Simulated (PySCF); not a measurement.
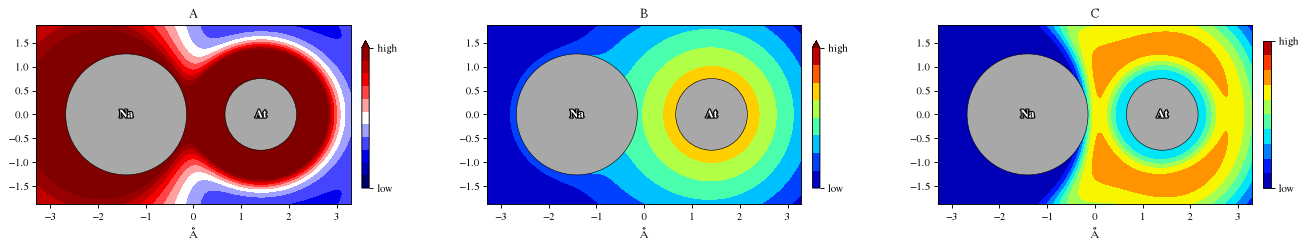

NaAt: 3 fields on a plane that holds the molecular axis, with unlabelled colour scales. Grey discs cover the atomic cores.

Core potentials replace the inner electrons of At.

All numbers below come from PBE0/cc-pVDZ(-PP), non-relativistic Hamiltonian with scalar-relativistic core potentials where named, at a bond length of 2.818 Å (PySCF 2.14.0).

```xyz
2

Na    0.0000    0.0000   -2.5399
At    0.0000    0.0000    0.2781
```

Match the panels to the quantities (electron density, electron localisation function and electrostatic potential).

Panel A: electrostatic potential (strongly positive close to the atoms, with negative regions outside electron-rich atoms). Panel B: electron density. Panel C: electron localisation function. From the grid: Na–At (2.82 Å): the density is about 0.27 e/Å³ at the midpoint; the ELF peaks at about 0.70 in the valence shell of At, 1.3 Å from its nucleus, and is about 0.65 at the midpoint.
